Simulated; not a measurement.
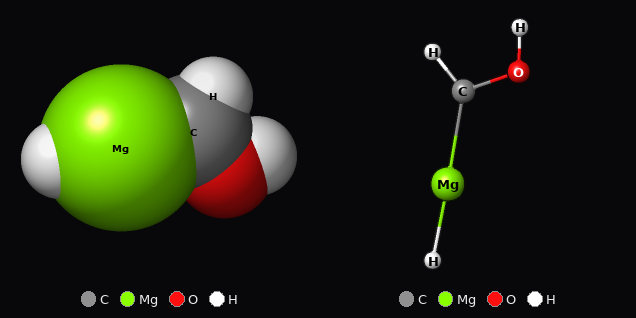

Two views of one molecule.

Charge 0, doublet. The geometry was computed by an optimisation with PBE0-D4/def2-TZVP. No frequency run is at hand to confirm it as a minimum.

Q: Count the atoms of each element.

A: CH3MgO, 6 atoms: 1 carbon, 3 hydrogen, 1 magnesium and 1 oxygen.

Q: How many atoms are distinct by symmetry?

A: 6: 1 C, 1 Mg, 1 O, 1 H, 1 H, 1 H.

Q: Count the bonded pairs by element.

A: 1 C–Mg, 1 C–H, 1 Mg–H, 1 C–O, 1 O–H. Sticks follow a distance rule.

Q: What is the point group of this geometry?

A: Cs.

Timing: the PBE0-D4/def2-TZVP run behind this (6 atoms in its input) took 14 s (wall time) on 2 threads of Arm Neoverse V2. The host was shared, so the time is rough. The program was a development build.
